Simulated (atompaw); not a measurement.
**Fm: pseudopotential generation**

- system: fermium (Fm, Z = 100), core [Xe] 4f14 5d10, reference valence 5f11.5 6s2 6p6 6d0.5 7s2 7p0, valence charge 22.
- method: PAW (atompaw) potential, PBE, scalar-relativistic, made with atompaw 4.2.0.5

## The input
```
Fm 100
GGA-PBE scalarrelativistic loggrid 2001 logderivrange -7 5 301
7 7 6 5 0 0
7 1 0
6 2 0.5
5 3 11.5
0 0 0
c
c
c
c
c
v
v
c
c
c
c
v
v
c
c
c
v
c
v
3
3.00 2.85 2.15 2.50
n
n
y
2.15
n
y
-0.05
n
custom rrkj vanderbiltortho sinc
bessel
2.15
3.00
2.00
3.00
2.80
2.80
1.60
1.60
```

The lines that ask for output files, and the closing END, are left off the end of the input.

Hardware: 1 CPU thread, shared host.

Launched with:
```bash
atompaw < Fm.input > Fm.log
```

## Output
```
 Completed calculations for Fm (AE)

 Exchange-correlation type: GGA, Perdew-Burke-Ernzerhof

 Radial integration grid is logarithmic
 r0 =   6.9762227E-05 h =   6.9762227E-03   n =      2001 rmax =   8.0000000E+01

 Scalar relativistic calculation

 AEatom converged in 110 iterations
   nz     = 100.00
   delta  =       5.082738689898E-16

 All Electron Orbital energies:
  n  l      occupancy      energy
  1  0      2.0000000E+00 -1.0510071E+04
  2  0      2.0000000E+00 -2.0308943E+03
  3  0      2.0000000E+00 -5.2608130E+02
  4  0      2.0000000E+00 -1.4039180E+02
  5  0      2.0000000E+00 -3.2362361E+01
  6  0      2.0000000E+00 -4.5797099E+00
  7  0      2.0000000E+00 -3.3356061E-01
  2  1      6.0000000E+00 -1.6277445E+03
  3  1      6.0000000E+00 -4.1644103E+02
  4  1      6.0000000E+00 -1.0476474E+02
  5  1      6.0000000E+00 -2.0955748E+01
  6  1      6.0000000E+00 -1.9602583E+00
  7  1      0.0000000E+00 -7.4793215E-02
  3  2      1.0000000E+01 -3.3434800E+02
  4  2      1.0000000E+01 -7.3485646E+01
  5  2      1.0000000E+01 -1.0246809E+01
  6  2      5.0000000E-01 -8.0553035E-02
  4  3      1.4000000E+01 -4.1852890E+01
  5  3      1.1500000E+01 -5.4624796E-01

 Total energy
   Total                    :   -69467.12958692846587

 ---
 Completed calculations for Fm (SC)

 Exchange-correlation type: GGA, Perdew-Burke-Ernzerhof

 Radial integration grid is logarithmic
 r0 =   6.9762227E-05 h =   6.9762227E-03   n =      2001 rmax =   8.0000000E+01

 Scalar relativistic calculation

 SCatom converged in   4 iterations
   nz     = 100.00
   delta  =       2.654844841237E-15

 Valence Electron Orbital energies:
  n  l      occupancy      energy
   6  0      2.0000000E+00 -4.5797099E+00
   7  0      2.0000000E+00 -3.3356061E-01
   6  1      6.0000000E+00 -1.9602583E+00
   7  1      0.0000000E+00 -7.4793216E-02
   6  2      5.0000000E-01 -8.0553035E-02
   5  3      1.1500000E+01 -5.4624796E-01

 Total energy
   Total                    :   -69467.12958698740113
   Valence                  :    -1379.66699833584948

 PAW parameters:
       lmax =            3
         rc =    3.0137335682294881
        irc =         1531
   rc_shape =    2.8501413460376575
    rc_vloc =    2.1561232176327292
    rc_core =    2.5137943501046216
   Vloc: truncated form - Vps(r)=A.sin(qr)/r for r<rc
   Projector type: RRKJ pseudization + Vanderbilt ortho.
   Sinc^2 compensation charge shape zeroed at   2.8501E+00

 Number of basis functions     8
 No.   n  nodes  l      Energy         Cp coeff         Occ
  1    6    5    0   -0.4579710E+01 -0.5614688E+00  0.2000000E+01
  2    7    6    0   -0.3335606E+00  0.3836316E+01  0.2000000E+01
  3    6    4    1   -0.1960258E+01 -0.7265850E+00  0.6000000E+01
  4    7    5    1   -0.7479322E-01 -0.5454301E+01  0.0000000E+00
  5    6    3    2   -0.8055304E-01 -0.9486202E+01  0.5000000E+00
  6  999    4    2    0.2150000E+01 -0.7067390E+00  0.0000000E+00
  7    5    1    3   -0.5462480E+00 -0.2547182E+02  0.1150000E+02
  8  999    2    3   -0.5000000E-01 -0.5202535E+02  0.0000000E+00

 Eigenvalues of overlap operator (in the basis of projectors):
    1       -9.94084607E-02
    2        1.93532644E-01
    3        2.53993785E-01
    4        2.64866681E+00
    5        1.29923850E+01
    6        1.72759173E+01
    7        3.65871503E+01
    8        9.30543547E+02

The overlap operator has at least one negative eigenvalue!
It might be not positive definite...
Program is stopping.
This probably means that your projectors are too similar
or that your PAW basis is incomplete.
Advice: try to change your input parameters (f.i. : reference energies).
```

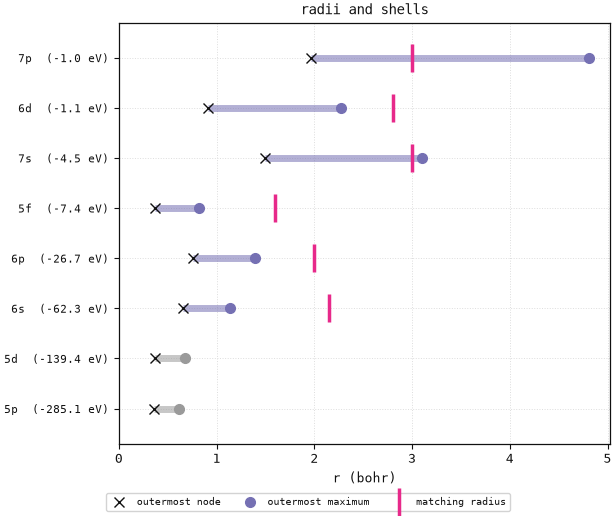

Figure 1. Outer shells of the all-electron reference atom: each bar runs from the outermost node (or the nucleus) to the outermost maximum of u(r); the tick is the radius chosen for the pseudo-wave. Shells without a tick have no pseudo-wave of their own. Levels, nodes and maxima are from ld1.x, scalar-relativistic.

- Radii against the shells: 6s: 2.15 bohr, outside the maximum; 6p: 2.00 bohr, outside the maximum; 5f: 1.60 bohr, outside the maximum; 7s: 3.00 bohr, between node and maximum; 6d: 2.80 bohr, outside the maximum; 7p: 3.00 bohr, between node and maximum.

## What the run reported

| quantity | value |
| --- | --- |
| outcome | ended with an error |
| wall time | 96 s |

## Diagnosis

The generator stopped with the message “atompaw: The overlap operator has at least one negative eigenvalue!”. In words: the overlap operator built from these waves and projectors is not positive definite.
